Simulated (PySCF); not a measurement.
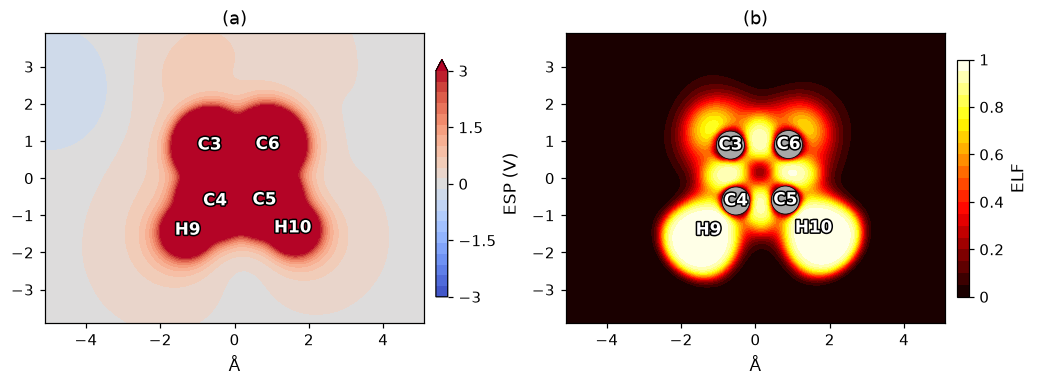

C4H6AlCl. (a) molecular electrostatic potential; (b) ELF on the plane of atoms C4, C5 and H10. Grey discs cover the atomic cores in the ELF map.

Geometry: GFN2-xTB.

Method: PBE0/pcSseg-1, SCF density, gas phase, non-relativistic (PySCF 2.14.0).

Input

```
{"job": {"kind": "nmr", "xc": "PBE0", "basis": "pcSseg-1"}, "charge": 0, "multiplicity": 1}
Cl     3.491441     0.613931     1.383764
Al     1.692678    -0.196316     0.936617
C      0.438480     0.323320    -0.531600
C     -0.715386     1.111825     0.048124
C     -1.602889     0.133324    -0.113302
C     -0.623661    -0.801512    -0.753264
H      1.154041    -1.291362     1.873963
H      0.835335     0.753226    -1.460809
H     -0.770029     2.113022     0.443203
H     -2.641586     0.008916     0.137359
H     -0.441776    -1.724458    -0.193554
H     -0.815450    -1.044602    -1.796529
```

Launched as:

```sh
OMP_NUM_THREADS=1 python probes_run.py task.json out
```

**What do the fields say about this system?**

- The plane passes through C and H nuclei.
- C–C (1.33 Å): the ELF peaks at about 0.90 between the atoms; a short, multiple covalent bond.
- C–H (1.08 Å): the ELF climbs to about 1 towards the hydrogen, as it does in any bond to H; an ordinary covalent bond to hydrogen.
- C–C (1.50 Å): the ELF peaks at about 0.95 between the atoms (a shared electron pair).
- The potential has no marked negative region in this plane.

The PBE0/pcSseg-1 NMR shielding run behind this (12 atoms in its input) took 37 s of wall time on one thread of Arm Neoverse N1, with a peak memory of 0.7 GiB. The host was shared, so the time is rough.
